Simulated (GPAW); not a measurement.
## Ballistic transport through a Ag chain with a Zn atom bridging one bond, from relaxation to T(E)

Aim: the conductance of a Ag chain with a Zn atom bridging one bond after relaxation, and whether geometry, basis or functional moves it most.

Main program and level: GPAW 26.7.0; GPAW LCAO, PAW setups; relaxation of the junction within the symmetry of its start, lead ends held, in the first sound run; inputs show where later runs differ.

### Step 1. Set-up

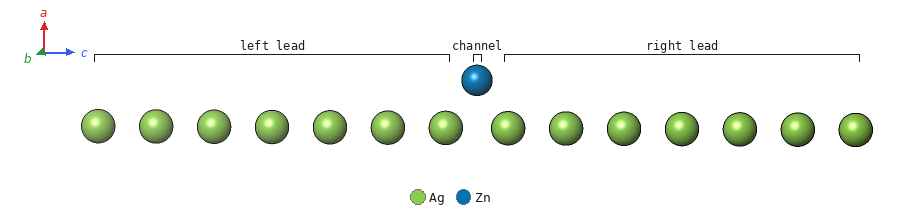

The starting structure, seen from the side, with the c axis across the page (silver green, zinc blue).

The cell holds 15 atoms: 14 Ag and 1 Zn. Cell: a = 9.000 Å, b = 9.000 Å, c = 37.440 Å, α = 90.0°, β = 90.0°, γ = 90.0°. Regions: left lead, 7 atoms (7 Ag); channel, 1 atom (1 Zn); right lead, 7 atoms (7 Ag). Vacuum lies along a and b. The structure is stacked along c, and the current runs across the ab planes.

### Step 2. Relaxing the atoms

Transmission follows bond lengths closely, so the atoms between the held lead ends are relaxed first, within whatever symmetry the start has.

run.py reads:

```python
import json
from ase import Atoms
from ase.constraints import FixAtoms
from ase.optimize import BFGS
from gpaw import GPAW, FermiDirac

device = Atoms(
    ['Ag', 'Ag', 'Ag', 'Ag', 'Ag', 'Ag', 'Ag', 'Zn', 'Ag', 'Ag', 'Ag', 'Ag', 'Ag', 'Ag', 'Ag'],
    positions=[
        [4.50000, 4.50000, 1.33000],
        [4.50000, 4.50000, 3.99000],
        [4.50000, 4.50000, 6.65000],
        [4.50000, 4.50000, 9.31000],
        [4.50000, 4.50000, 11.97000],
        [4.50000, 4.50000, 14.63000],
        [4.50000, 4.50000, 17.29000],
        [6.67717, 4.50000, 18.72000],
        [4.50000, 4.50000, 20.15000],
        [4.50000, 4.50000, 22.81000],
        [4.50000, 4.50000, 25.47000],
        [4.50000, 4.50000, 28.13000],
        [4.50000, 4.50000, 30.79000],
        [4.50000, 4.50000, 33.45000],
        [4.50000, 4.50000, 36.11000]],
    cell=[[9.0, 0.0, 0.0], [0.0, 9.0, 0.0], [0.0, 0.0, 37.44]],
    pbc=True)

device.set_constraint(FixAtoms([0, 1, 2, 3, 4, 5, 9, 10, 11, 12, 13, 14]))
device.calc = GPAW(mode='lcao', basis='dzp', xc='PBE', h=0.18,
                   kpts={'size': (1, 1, 2), 'gamma': True},
                   symmetry={'tolerance': 1e-3, 'extra_ids': [1, 1, 1, 1, 1, 1, 0, 0, 0, 1, 1, 1, 1, 1, 1]},
                   occupations=FermiDirac(0.1), maxiter=250,
                   mixer=dict(beta=0.1, nmaxold=8, weight=100.0),
                   convergence=dict(density=0.0001), txt='relax.txt')
path = []
opt = BFGS(device, maxstep=0.15)
opt.attach(lambda: path.append((device.get_potential_energy(), device.positions.tolist(), device.get_forces().tolist())))
relaxed = bool(opt.run(fmax=0.05, steps=50))
json.dump(dict(relaxed=relaxed, path=path, positions=device.positions.tolist(), moments=device.get_magnetic_moments().tolist(),
               forces=device.get_forces(apply_constraint=False).tolist()), open('result.json', 'w'))
```

Launch:

```bash
$ OMP_NUM_THREADS=1 OPENBLAS_NUM_THREADS=1 python run.py
```

What it wrote:

```text
Step          Energy          fmax
BFGS:    0      -12.785043        0.199254
BFGS:    1      -12.786436        0.189415
BFGS:    2      -12.786977        0.216048
BFGS:    3      -12.790915        0.049138
```

Elapsed: 3.5 min, on 1 thread of Arm Neoverse V2, shared host; peak memory 1.9 GiB.

Step by step:

| step | energy less that of the first step (eV) | largest force (eV/Å) |
| --- | --- | --- |
| 1 | 0.0000 | 0.1993 |
| 2 | -0.0013 | 0.1894 |
| 3 | -0.0008 | 0.2160 |
| 4 | -0.0053 | 0.0491 |

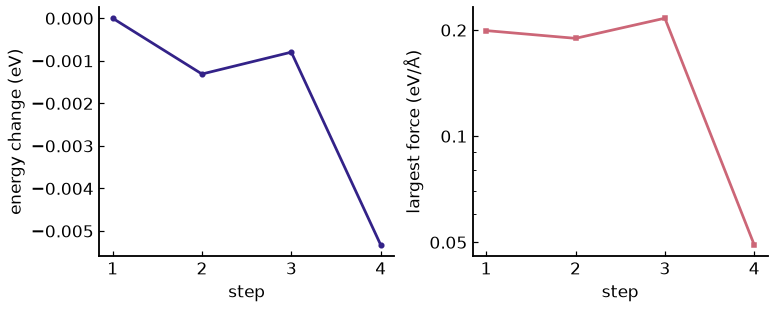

Energy and largest force along the relaxation.

The atoms that moved most (Å):

| atom | dx | dy | dz | length |
| --- | --- | --- | --- | --- |
| Zn8 | -0.021 | 0.000 | 0.000 | 0.021 |
| Ag9 | 0.014 | 0.000 | -0.012 | 0.018 |
| Ag7 | 0.014 | 0.000 | 0.012 | 0.018 |

The relaxed structure:

```cif
data_structure
_symmetry_space_group_name_H-M 'P 1'
_symmetry_Int_Tables_number 1
_cell_length_a 9.0000
_cell_length_b 9.0000
_cell_length_c 37.4400
_cell_angle_alpha 90.000
_cell_angle_beta 90.000
_cell_angle_gamma 90.000
_cell_volume 3032.64
loop_
_atom_site_label
_atom_site_type_symbol
_atom_site_fract_x
_atom_site_fract_y
_atom_site_fract_z
_atom_site_occupancy
Ag1 Ag 0.50000 0.50000 0.03552 1
Ag2 Ag 0.50000 0.50000 0.10657 1
Ag3 Ag 0.50000 0.50000 0.17762 1
Ag4 Ag 0.50000 0.50000 0.24866 1
Ag5 Ag 0.50000 0.50000 0.31971 1
Ag6 Ag 0.50000 0.50000 0.39076 1
Ag7 Ag 0.50153 0.50000 0.46212 1
Zn8 Zn 0.73953 0.50000 0.50000 1
Ag9 Ag 0.50153 0.50000 0.53788 1
Ag10 Ag 0.50000 0.50000 0.60924 1
Ag11 Ag 0.50000 0.50000 0.68029 1
Ag12 Ag 0.50000 0.50000 0.75134 1
Ag13 Ag 0.50000 0.50000 0.82238 1
Ag14 Ag 0.50000 0.50000 0.89343 1
Ag15 Ag 0.50000 0.50000 0.96448 1
```

The relaxation lowered the energy of the cell by 0.00533 eV (energies extrapolated to zero smearing; the optimiser's log prints free energies). The largest force left on a free atom is 0.049 eV/Å.

### Step 3. Double-zeta polarised basis

Localised orbitals split the wire into layers that couple to their neighbours alone, which is what the Green's function method needs; double zeta with polarisation is the usual level for numbers.

This step: GPAW LCAO, PAW setups; Landauer transmission from Green's functions with principal layers (ASE), zero bias (GPAW 26.7.0).

run.py reads:

```python
import json
import numpy as np
from ase import Atoms
from ase.transport.calculators import TransportCalculator
from gpaw import GPAW, FermiDirac
from gpaw.lcao.tools import get_lcao_hamiltonian
from scipy.linalg import eigh

# The junction with lead layers at both ends, along the third cell vector
device = Atoms(
    ['Ag', 'Ag', 'Ag', 'Ag', 'Ag', 'Ag', 'Ag', 'Zn', 'Ag', 'Ag', 'Ag', 'Ag', 'Ag', 'Ag', 'Ag'],
    positions=[
        [4.50000, 4.50000, 1.33000],
        [4.50000, 4.50000, 3.99000],
        [4.50000, 4.50000, 6.65000],
        [4.50000, 4.50000, 9.31000],
        [4.50000, 4.50000, 11.97000],
        [4.50000, 4.50000, 14.63000],
        [4.51373, 4.50000, 17.30175],
        [6.65576, 4.50000, 18.72000],
        [4.51373, 4.50000, 20.13825],
        [4.50000, 4.50000, 22.81000],
        [4.50000, 4.50000, 25.47000],
        [4.50000, 4.50000, 28.13000],
        [4.50000, 4.50000, 30.79000],
        [4.50000, 4.50000, 33.45000],
        [4.50000, 4.50000, 36.11000]],
    cell=[[9.0, 0.0, 0.0], [0.0, 9.0, 0.0], [0.0, 0.0, 37.44]],
    pbc=True)

# One principal layer of the lead: the first 4 atoms of the device
lead = Atoms(
    ['Ag', 'Ag', 'Ag', 'Ag'],
    positions=[
        [4.50000, 4.50000, 1.33000],
        [4.50000, 4.50000, 3.99000],
        [4.50000, 4.50000, 6.65000],
        [4.50000, 4.50000, 9.31000]],
    cell=[[9.0, 0.0, 0.0], [0.0, 9.0, 0.0], [0.0, 0.0, 10.64]],
    pbc=True)

settings = dict(mode='lcao', basis='dzp', xc='PBE', h=0.2,
                occupations=FermiDirac(0.1), maxiter=250,
                mixer=dict(beta=0.1, nmaxold=8, weight=100.0),
                convergence=dict(density=0.0001))
energies = np.arange(-2, 2 + 1e-9, 0.025)
eta = 0.0001
n1, n2 = 1, 1
# k and -k transmit alike, so half of the mesh across the current serves
mesh = [(i, j) for i in range(n1) for j in range(n2) if (i, j) <= (-i % n1, -j % n2)]
weights = np.array([1 if (i, j) == (-i % n1, -j % n2) else 2 for i, j in mesh]) / (n1 * n2)

# [... helper functions left out ...]
fermi_lead = ground_state(lead, (1, 1, 11), 'lead.txt')
fermi_device = ground_state(device, (1, 1, 2), 'device.txt')
# [... loop over the mesh left out, but for ...]
        # Shift the lead onto the potential of the device's first layer
        shift = ((H[:, 0, 0] - H0[:, 0, 0]) / S0[0, 0]).real.mean()
# [...]
kT = 8.617333e-5 * 300
bias = [0.1, 0.2, 0.5, 1.0, 1.5, 2.0]
# [... integrals and printing left out ...]
```

What it wrote:

```text
basis functions: device 399, principal layer 108
Fermi level: lead -3.7843 eV, device -3.6099 eV; lead shifted by -0.0026 eV
largest coupling past the next layer 3.56e-05 eV, largest misfit of the first layer 0.032 eV
  E-E_F (eV)   T (one spin)  [channel counts left out]
    -2.000    6.1839e-02
    -1.975    5.2903e-02
    -1.950    4.4368e-02
    -1.925    3.6337e-02
    -1.900    2.8910e-02
    -1.875    2.2152e-02
    -1.850    1.6068e-02
    -1.825    1.0572e-02
    -1.800    5.3953e-03
    -1.775    3.4968e-05
    -1.750    3.3849e-06
    -1.725    1.9525e-06
    -1.700    1.4045e-05
    -1.675    2.7715e-05
    -1.650    3.3626e-05
    -1.625    2.4655e-05
[...]
1.825    9.9445e-01
     1.850    9.9506e-01
     1.875    9.9562e-01
     1.900    9.9614e-01
     1.925    9.9661e-01
     1.950    9.9704e-01
     1.975    9.9742e-01
     2.000    9.9776e-01
conductance at 300 K: 0.041261 G0 a cell; thermopower -146.9 uV/K
current from the zero-bias T(E) at 0.1 V: 0.36977 uA
current from the zero-bias T(E) at 0.2 V: 1.0245 uA
current from the zero-bias T(E) at 0.5 V: 6.3665 uA
current from the zero-bias T(E) at 1.0 V: 26.018 uA
current from the zero-bias T(E) at 1.5 V: 53.063 uA
current from the zero-bias T(E) at 2.0 V: 83.133 uA
```

Wall time 1.7 min (1 thread); peak memory 1.4 GiB.

This step gave:

| Quantity | Value |
| --- | --- |
| conductance | 0.04126 G₀ |
| largest coupling past the next principal layer | 3.56e-5 eV |
| largest misfit of the first principal layer | 0.03236 eV |
| shift that aligns the lead | -0.002624 eV |
| basis functions of the junction | 399 |
| basis functions of a principal layer | 108 |
| transmission at the Fermi level (one spin) | 0.02445 |

One spin. The transmission, zone mean by energy, zero at the Fermi level:

| energy (eV) | transmission, zone mean |
| --- | --- |
| -2.0000 | 0.0618 |
| -1.7500 | 3.4e-6 |
| -1.5000 | 3.8e-8 |
| -1.2500 | 4.1e-8 |
| -1.0500 | 0.931 |
| -1.0000 | 0.700 |
| -0.7500 | 0.633 |
| -0.5000 | 0.535 |
| -0.2500 | 0.255 |
| 0.0000 | 0.0245 |
| 0.2500 | 0.456 |
| 0.5000 | 0.727 |
| 0.7500 | 0.867 |
| 1.0000 | 0.935 |
| 1.2500 | 0.966 |
| 1.5000 | 0.982 |
| 1.7500 | 0.992 |
| 2.0000 | 0.998 |

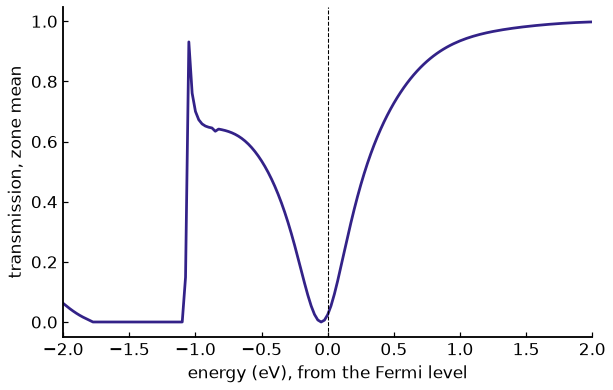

Transmission, zone mean, plotted against energy.

Not self-consistent under bias; the bias window is split evenly. The current through one cell, from the zero-bias transmission by bias:

| bias (V) | current through one cell, from the zero-bias transmission (μA) |
| --- | --- |
| 0.100 | 0.370 |
| 0.200 | 1.02 |
| 0.500 | 6.37 |
| 1.000 | 26.0 |
| 1.500 | 53.1 |
| 2.000 | 83.1 |

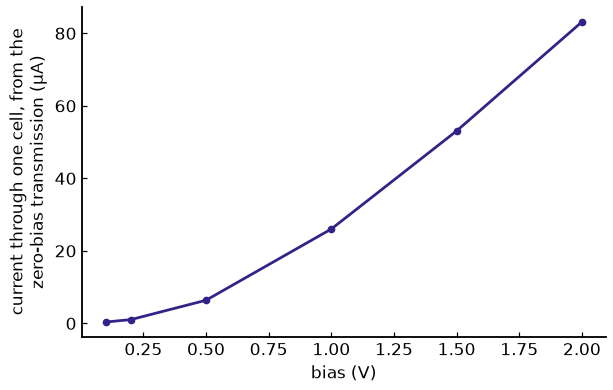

Current through one cell, from the zero-bias transmission against bias.

Table of transmission of the three most open eigenchannels by energy, zero at the Fermi level:

| energy (eV) | channel 1 | channel 2 | channel 3 |
| --- | --- | --- | --- |
| -2.000 | 0.0333 | 0.0282 | 3.8e-4 |
| -1.800 | 0.00301 | 0.00185 | 5.4e-4 |
| -1.600 | 3.7e-8 | 2.0e-10 | 6.5e-12 |
| -1.400 | 3.9e-8 | 5.9e-12 | 0 |
| -1.200 | 4.1e-8 | 2.6e-12 | 0 |
| -1.000 | 0.700 | 1.0e-9 | 3.5e-10 |
| -0.800 | 0.639 | 2.6e-8 | 5.5e-12 |
| -0.600 | 0.591 | 3.0e-8 | 6.3e-12 |
| -0.400 | 0.451 | 3.2e-8 | 6.4e-12 |
| -0.200 | 0.171 | 3.3e-8 | 6.4e-12 |
| 0.000 | 0.0245 | 3.4e-8 | 6.4e-12 |
| 0.200 | 0.374 | 3.4e-8 | 6.3e-12 |
| 0.400 | 0.641 | 3.4e-8 | 6.3e-12 |
| 0.600 | 0.794 | 3.5e-8 | 6.2e-12 |
| 0.800 | 0.885 | 3.5e-8 | 6.1e-12 |
| 1.000 | 0.935 | 3.5e-8 | 6.1e-12 |
| 1.200 | 0.961 | 3.5e-8 | 6.0e-12 |
| 1.400 | 0.977 | 3.5e-8 | 5.9e-12 |
| 1.600 | 0.987 | 3.4e-8 | 5.9e-12 |
| 1.800 | 0.994 | 3.4e-8 | 5.8e-12 |
| 2.000 | 0.998 | 3.3e-8 | 5.7e-12 |

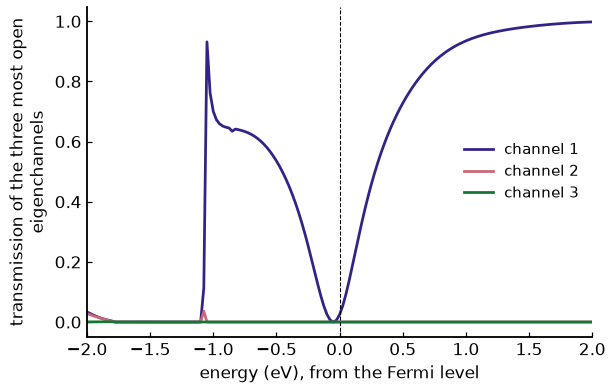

Transmission of the three most open eigenchannels, plotted against energy.

One computed point stands apart from its neighbours (T = 6.9e-6 at -0.05 eV, between 0.00672 and 0.00601), which enters the thermal average. Couplings past the next layer reach 3.6e-5 eV, small enough to drop; the matrix elements of the cell's first layer differ from the bulk lead's by up to 0.032 eV. That layer keeps its own values in the calculation, and only beyond it is the lead taken as perfect. The Fermi levels of lead and junction count from different zeros of potential, one for each periodic cell; with both set to zero, the small remaining shift is what aligns them. By hand: G = 0.04126 × 77.48 μS = 3.20 μS, a resistance of 313 kΩ; at 0.1 V a linear junction would pass 0.320 μA, and the integral over the bias window gives 0.370 μA.

### Step 4. Single-zeta polarised basis

One radial function a shell plus polarisation makes the matrices smaller; the question is what that costs.

Changes to run.py since step 3:

```diff
@@ -41,3 +41,3 @@
 
-settings = dict(mode='lcao', basis='dzp', xc='PBE', h=0.2,
+settings = dict(mode='lcao', basis='szp(dzp)', xc='PBE', h=0.2,
                 occupations=FermiDirac(0.1), maxiter=250,
```

What it wrote:

```text
basis functions: device 222, principal layer 60
Fermi level: lead -3.7331 eV, device -3.5674 eV; lead shifted by -0.0012 eV
largest coupling past the next layer 3.56e-05 eV, largest misfit of the first layer 0.035 eV
  E-E_F (eV)   T (one spin)  channels
    -2.000    6.5878e-02    3.0000
    -1.975    5.8870e-02    3.0000
    -1.950    5.1799e-02    3.0000
    -1.925    4.4732e-02    3.0000
    -1.900    3.7790e-02    3.0000
    -1.875    3.1117e-02    3.0000
    -1.850    2.4837e-02    3.0000
    -1.825    1.8998e-02    3.0000
    -1.800    1.3510e-02    3.0000
    -1.775    7.9934e-03    3.0000
    -1.750    2.2036e-04    1.0000
    -1.725    2.1838e-04    1.0000
    -1.700    2.2439e-04    1.0000
    -1.675    2.1235e-04    1.0000
    -1.650    1.8167e-04    1.0000
    -1.625    1.3206e-04    1.0000
[...]
1.825    9.9115e-01    1.0000
     1.850    9.9197e-01    1.0000
     1.875    9.9274e-01    1.0000
     1.900    9.9346e-01    1.0000
     1.925    9.9413e-01    1.0000
     1.950    9.9476e-01    1.0000
     1.975    9.9535e-01    1.0000
     2.000    9.9588e-01    1.0000
conductance at 300 K: 0.047437 G0 a cell; thermopower -142.1 uV/K
current from the zero-bias T(E) at 0.1 V: 0.41668 uA
current from the zero-bias T(E) at 0.2 V: 1.1128 uA
current from the zero-bias T(E) at 0.5 V: 6.5371 uA
current from the zero-bias T(E) at 1.0 V: 26.251 uA
current from the zero-bias T(E) at 1.5 V: 53.203 uA
current from the zero-bias T(E) at 2.0 V: 82.732 uA
```

The job ended after 51 s (1 thread; peak memory 1.4 GiB).

Numbers from this step:

* conductance: 0.04744 G₀
* largest misfit of the first principal layer: 0.03456 eV
* shift that aligns the lead: -0.001204 eV
* basis functions of the junction: 222
* basis functions of a principal layer: 60
* transmission at the Fermi level (one spin): 0.03104
* open channels of the lead at the Fermi level (one spin): 1

One spin. Transmission, zone mean against energy, zero at the Fermi level:

| energy (eV) | transmission, zone mean |
| --- | --- |
| -2.0000 | 0.0659 |
| -1.7500 | 2.2e-4 |
| -1.5000 | 1.0e-7 |
| -1.2500 | 1.1e-7 |
| -1.0500 | 0.805 |
| -1.0000 | 0.652 |
| -0.7500 | 0.631 |
| -0.5000 | 0.542 |
| -0.2500 | 0.254 |
| 0.0000 | 0.0310 |
| 0.2500 | 0.462 |
| 0.5000 | 0.721 |
| 0.7500 | 0.857 |
| 1.0000 | 0.926 |
| 1.2500 | 0.959 |
| 1.5000 | 0.977 |
| 1.7500 | 0.988 |
| 2.0000 | 0.996 |

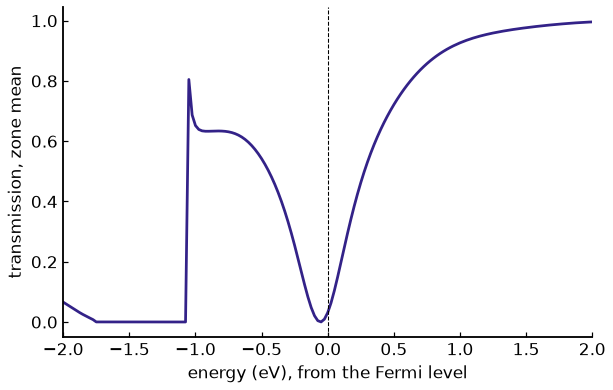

Transmission, zone mean, plotted against energy.

Crossings of the lead's bands, unfolded to its shortest repeat. The open channels, zone mean by energy, zero at the Fermi level:

| energy (eV) | open channels, zone mean |
| --- | --- |
| -2.000 | 3 |
| -1.500 | 0 |
| -1.000 | 1 |
| -0.500 | 1 |
| 0.000 | 1 |
| 0.500 | 1 |
| 1.000 | 1 |
| 1.500 | 1 |
| 2.000 | 1 |

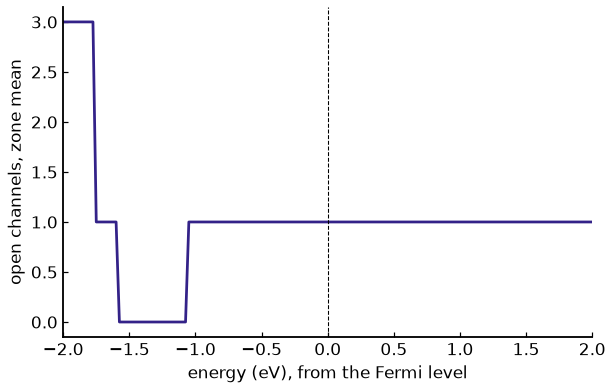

Open channels, zone mean against energy.

Not self-consistent under bias; the bias window is split evenly. Current through one cell, from the zero-bias transmission against bias:

| bias (V) | current through one cell, from the zero-bias transmission (μA) |
| --- | --- |
| 0.100 | 0.417 |
| 0.200 | 1.11 |
| 0.500 | 6.54 |
| 1.000 | 26.3 |
| 1.500 | 53.2 |
| 2.000 | 82.7 |

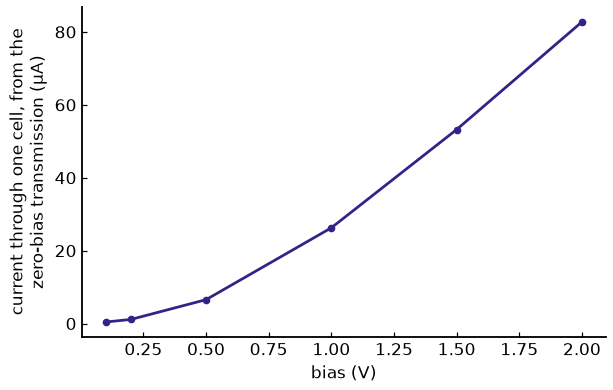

Current through one cell, from the zero-bias transmission, plotted against bias.

The transmission of the three most open eigenchannels by energy, zero at the Fermi level:

| energy (eV) | channel 1 | channel 2 | channel 3 |
| --- | --- | --- | --- |
| -2.0000 | 0.0370 | 0.0263 | 0.00258 |
| -1.7500 | 2.2e-4 | 7.0e-7 | 9.8e-8 |
| -1.5000 | 1.0e-7 | 0 | 0 |
| -1.2500 | 1.1e-7 | 0 | 0 |
| -1.0000 | 0.652 | 4.5e-8 | 0 |
| -0.7500 | 0.631 | 9.1e-8 | 0 |
| -0.5000 | 0.542 | 9.6e-8 | 0 |
| -0.2500 | 0.254 | 9.9e-8 | 0 |
| 0.0000 | 0.0310 | 1.0e-7 | 0 |
| 0.2500 | 0.462 | 1.0e-7 | 0 |
| 0.5000 | 0.721 | 1.0e-7 | 0 |
| 0.7500 | 0.857 | 1.1e-7 | 0 |
| 1.0000 | 0.926 | 1.1e-7 | 0 |
| 1.2500 | 0.959 | 1.1e-7 | 0 |
| 1.5000 | 0.977 | 1.1e-7 | 0 |
| 1.7500 | 0.988 | 1.1e-7 | 0 |
| 2.0000 | 0.996 | 1.1e-7 | 0 |

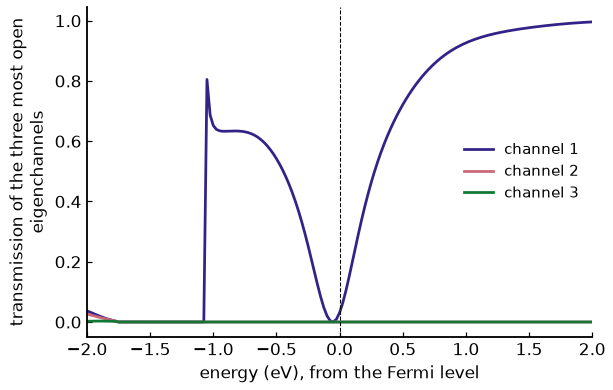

Transmission of the three most open eigenchannels, plotted against energy.

The conductance, 0.0474 G₀, lies 15 % above that of the dzp run. One computed point stands apart from its neighbours (T = 2.4e-4 at -0.05 eV, between 0.00429 and 0.00939), which enters the thermal average.

[end of part 1 of 2]

[Logs are printed without paths, hosts, clocks, repeated set-up lines and the standing remarks that a program may print on its own settings, such as how far it seeks lower states.]

[Hosts, paths, dates, database ids (printed as entryN), source tags and the programs' standing remarks are cut or masked in the printed files.]
